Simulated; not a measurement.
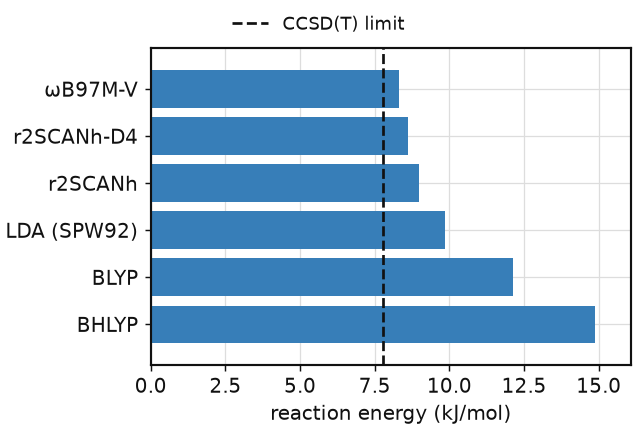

Electronic reaction energy of SiNH₄OF (N[SiH](O)F) + HCl (Cl) → SiNH₃ClF (N[SiH](F)Cl) + H₂O (O) (SMILES in brackets) at several levels (functionals in def2-TZVPP unless a basis is named), isolated molecules at PBE0-D4 triple-zeta geometries, minima by their frequencies, no zero-point or thermal terms. The line is frozen-core CCSD(T) at the basis limit (MP2 extrapolated from triple and quadruple zeta, plus CCSD(T) less MP2 in a smaller set). No dispersion term is added to r2SCANh, BLYP and BHLYP. The limit lies 5.6 kJ/mol from CCSD(T)/def2-TZVPP, so the line itself is uncertain by a part of that.

Q: Which level comes closest to the line (CCSD(T) limit), and which misses most?

A: Closest ωB97M-V (8.3 kJ/mol), against 7.8 kJ/mol; farthest BHLYP (14.9 kJ/mol).

Q: What range do the values span, the line included?

A: From 7.8 kJ/mol (CCSD(T) limit) to 14.9 kJ/mol (BHLYP).
